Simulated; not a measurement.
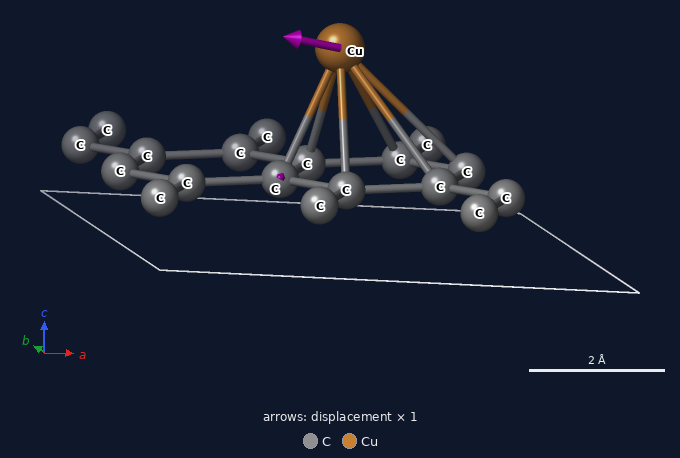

A relaxation of a slab of composition CuC18. The starting structure is drawn; purple arrows show the displacements, at their true length.

A ball-and-stick model of the cell of the calculation, outlined in the plane, without the vacuum (origin shifted), seen slightly off an axis.

It is Cu on graphene monolayer, set down by a guess. The run was meant to prepare an end point of a later path (adatom hop) calculation, from a guessed geometry; whether the relaxed structure still is that end point isn't judged here.

Level of theory: DFT r2SCAN, scalar-relativistic, plane waves, PAW.

Input
```yaml
crystal:
  lattice:
    - [7.398, 0.0, 0.0]
    - [-3.699, 6.406856, 0.0]
    - [0.0, 0.0, 12.0]
  atoms:
    - { symbol: C, position: [0.0, 0.0, 0.0833333] }
    - { symbol: C, position: [0.2222222, 0.1111111, 0.0833333] }
    - { symbol: C, position: [0.0, 0.3333333, 0.0833333] }
    - { symbol: C, position: [0.2222222, 0.4444444, 0.0833333] }
    - { symbol: C, position: [0.0, 0.6666667, 0.0833333] }
    - { symbol: C, position: [0.2222222, 0.7777778, 0.0833333] }
    - { symbol: C, position: [0.3333333, 0.0, 0.0833333] }
    - { symbol: C, position: [0.5555556, 0.1111111, 0.0833333] }
    - { symbol: C, position: [0.3333333, 0.3333333, 0.0833333] }
    - { symbol: C, position: [0.5555556, 0.4444444, 0.0833333] }
    - { symbol: C, position: [0.3333333, 0.6666667, 0.0833333] }
    - { symbol: C, position: [0.5555556, 0.7777778, 0.0833333] }
    - { symbol: C, position: [0.6666667, 0.0, 0.0833333] }
    - { symbol: C, position: [0.8888889, 0.1111111, 0.0833333] }
    - { symbol: C, position: [0.6666667, 0.3333333, 0.0833333] }
    - { symbol: C, position: [0.8888889, 0.4444444, 0.0833333] }
    - { symbol: C, position: [0.6666667, 0.6666667, 0.0833333] }
    - { symbol: C, position: [0.8888889, 0.7777778, 0.0833333] }
    - { symbol: Cu, position: [0.0366608, 0.5346801, 0.2425], spin: 1.0 }
magnetization:
  spin_polarized: true
basis:
  ecutwfc: 500.0
kpoints:
  mp_grid: { grid: [2, 2, 1] }
hamiltonian:
  xc: r2scan
scf:
  occupations: { method: gaussian, width: 0.05 }
  lower_state_search: "off"
relax:
  f_tol: 0.03
  max_steps: 60
  adjacent_minimum: "off"
```

Command:
```bash
dft run input.yaml --threads 4 --pin off --max-ram 10240MiB --backend cpu --events-out ev --progress --plain --runs-dir out
```

Describe the change and its energy.

The atom that moves furthest relative to the structure's centre is Cu19 (0.94 Å at 76° to the normal (+c side)). By element the largest moves are Cu 0.94 Å, C 0.10 Å. The cell doesn't change. Among the contacts that change: C11–Cu19 2.697 → 3.579 Å, C6–Cu19 2.510 → 3.281 Å, C4–Cu19 2.626 → 3.288 Å, C15–Cu19 3.047 → 2.565 Å. Among the angles between lasting bonds that change: C15–C16–Cu19 116.3° → 93.1°, C4–C3–Cu19 84.3° → 107.2°, C5–C16–Cu19 74.3° → 93.1°. The energy falls by 0.164 eV per cell of the calculation in 8 accepted moves (9 points after the start). Largest force component: 0.58 eV/Å at the start, 0.013 eV/Å at the end. 1 step only repeated the SCF at the same geometry.

Limits of the set-up: the periodic images lie only 7.4 Å apart, so the values are limited by the cell's size.

Run time: the r2SCAN relaxation behind this (19 atoms in its input) took 4.9 min on 4 threads of AMD EPYC 7B13 (Zen 3), with a peak memory of 2.3 GiB. The host was shared, and the program was a development build.
